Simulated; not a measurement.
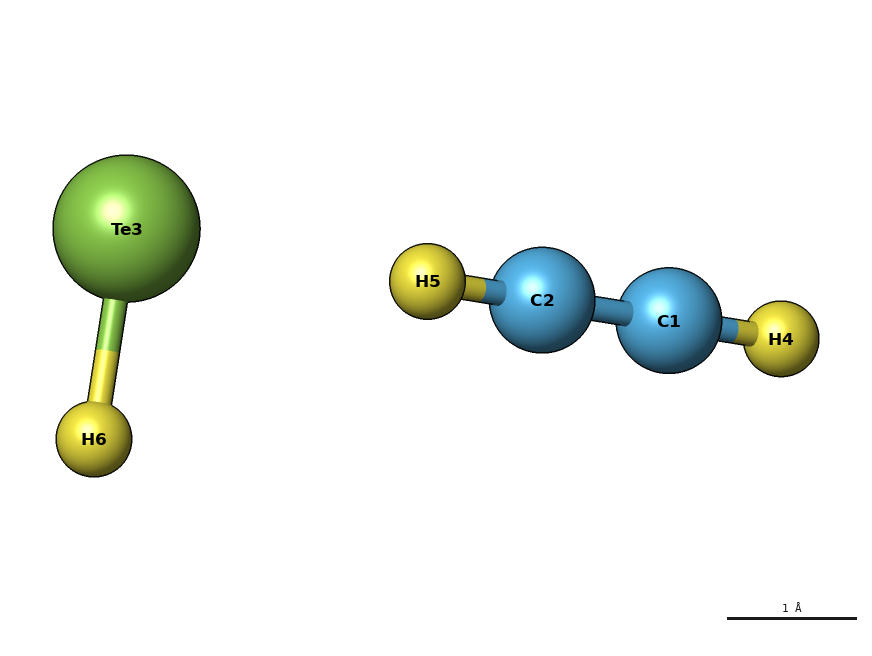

Numbered structure. The species has charge −1 and is a spin singlet. The geometry was computed by an optimisation with PBE0-D4/def2-TZVPD. No frequency run is at hand to confirm it as a minimum.

What are the angles C2–C1–H4, C1–C2–H5?

```
   angle  degrees
C2–C1–H4    180.0
C1–C2–H5    179.9
```

Cost: the PBE0-D4/def2-TZVPD run behind this (6 atoms in its input) took 32 s of wall time on 2 threads of Arm Neoverse V2. The host was shared, and the program was a development build.
